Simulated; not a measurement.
**C₂H₉FGe₂ (SMILES [CH3][GeH2][CH2][GeH2][F]): density, localisation and related maps**

```csv
atom,x (Å),y (Å),z (Å)
C,-1.3949,1.2733,1.0814
Ge,0.4469,0.5988,1.1294
C,0.6282,-1.0447,0.0486
Ge,0.4860,-0.8751,-1.8814
F,0.5687,-2.4763,-2.5459
H,-2.0892,0.5192,1.4570
H,-1.4898,2.1645,1.7035
H,-1.6915,1.5349,0.0641
H,1.4085,1.6734,0.5877
H,0.8489,0.2743,2.5775
H,-0.1304,-1.7587,0.3807
H,1.6009,-1.4925,0.2682
H,1.6557,-0.1084,-2.5003
H,-0.8609,-0.3119,-2.3417
```

These are results of RHF/def2-SVP, not measurements.

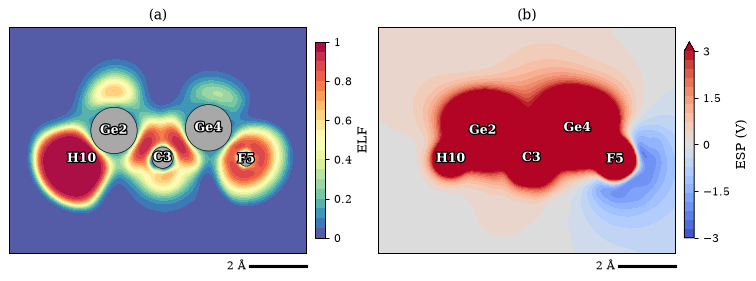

Figure 1. (a) electron localisation function; (b) molecular electrostatic potential on the plane of atoms C3, Ge4 and F5. Grey discs cover the atomic cores in the ELF map.

Question: Read the bonding off the picture.

Answer: Atoms in the plane: Ge, C, F and H.
Ge–F (1.74 Å): the ELF peaks at about 0.85 in the valence shell of F, 0.5 Å from its nucleus, and is about 0.20 at the midpoint.
C–Ge (1.94 Å): the ELF peaks at about 0.95 between the atoms; a shared electron pair.
Ge–H (1.54 Å): the ELF climbs to about 1 towards the hydrogen.
The ELF also peaks beside F5, away from the bonds: lone-pair regions.
In this plane, outside the dense part of the molecule, the potential is most negative (−2.2 V) near F5.

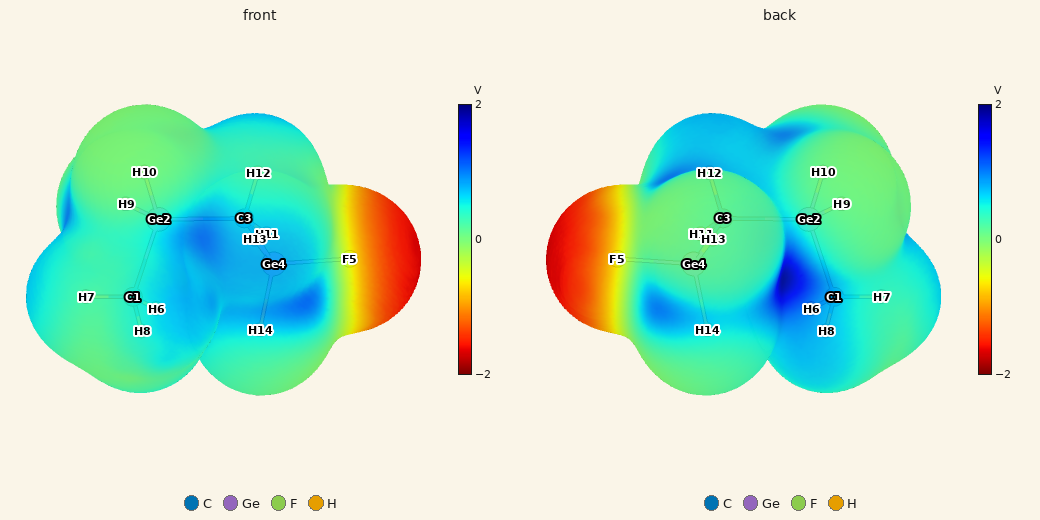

Figure 2. The electrostatic potential painted on the density surface at 0.001 e/bohr³, seen from the front and from behind; the colour scale runs from red (negative) to blue (positive).

Question: Describe the electrostatic potential map.

Answer: The most negative region (about −1.7 V, or −39 kcal/mol for a unit charge) lies over F5, the most positive (about +1.7 V, or +39 kcal/mol for a unit charge) over Ge2 and Ge4.

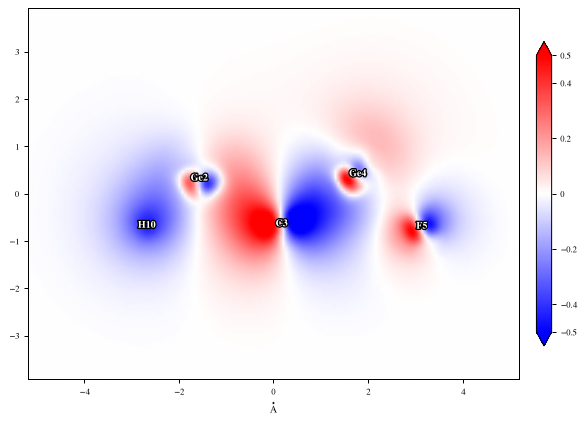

Figure 3. The HOMO on the plane of atoms C3, Ge4 and F5 (values in Å⁻³ᐟ²; the overall sign is arbitrary).

Question: Describe this orbital and give its energy.

Answer: Its weight (Hirshfeld) is mainly on C3 (about 35 %), Ge2 (about 20 %), Ge4 (about 15 %) and H10 (about 10 %). Its energy is −11.68 eV.

Timing: the run behind this (14 atoms in its input) needed 53 s on 2 threads of Arm Neoverse V2, with a peak memory of 0.5 GiB. Launch command: `dft run input.yaml --threads 2 --pin off --max-ram 3072MiB --backend cpu --events-out ev --progress --plain --runs-dir out`. The host was shared with other jobs. The program was a development build.
